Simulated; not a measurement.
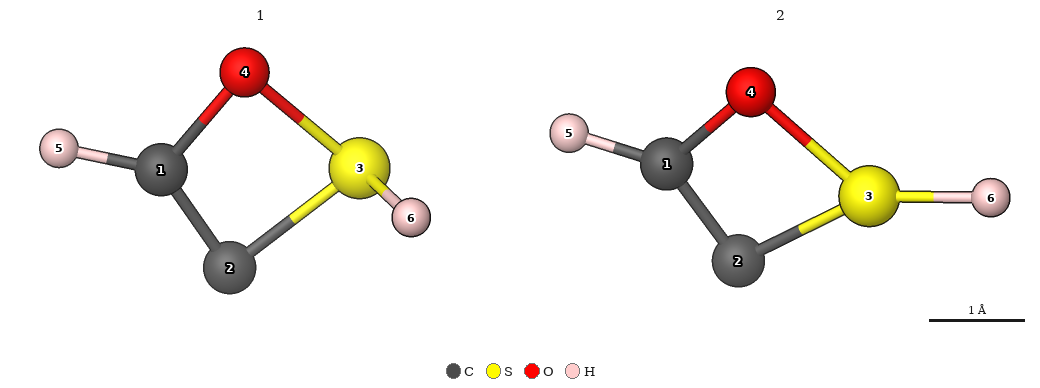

Two geometries of C2H2OS, drawn at one scale. One is the start of a relaxation, the other its converged end. Style: ball-and-stick. Shown at a tilt.

These are results of RKS PBE-D4/def2-SVP, not measurements. (force threshold 0.03 eV/Å; at most 250 steps)

Q: Which one is relaxed?

A: Structure 1 is the relaxed one. The atom that moves furthest after the best rigid fit is H6 (0.71 Å). By element the largest moves are H 0.71 Å, S 0.55 Å, O 0.26 Å, C 0.18 Å. Among the contacts that change: C1–O4 1.376 → 1.472 Å, S3–O4 1.694 → 1.732 Å, C1–C2 1.340 → 1.370 Å, S3–H6 1.360 → 1.389 Å. Among the angles between lasting bonds that change: C2–S3–H6 154.1° → 106.1°, O4–S3–H6 129.2° → 98.1°, C1–O4–S3 90.8° → 81.0°. The energy falls by 54.7 kcal/mol in 12 geometry steps. Largest force component: 5 eV/Å at the start, 0.0075 eV/Å at the end.

Timing: the run behind this (6 atoms in its input) took 16 s of wall time on 2 threads of Arm Neoverse V1. Command: `dft run in.yaml --threads 2 --pin off --events-out ev --progress --plain --max-ram 4352MiB`. The host was shared, so the time is rough. The program was a development build.
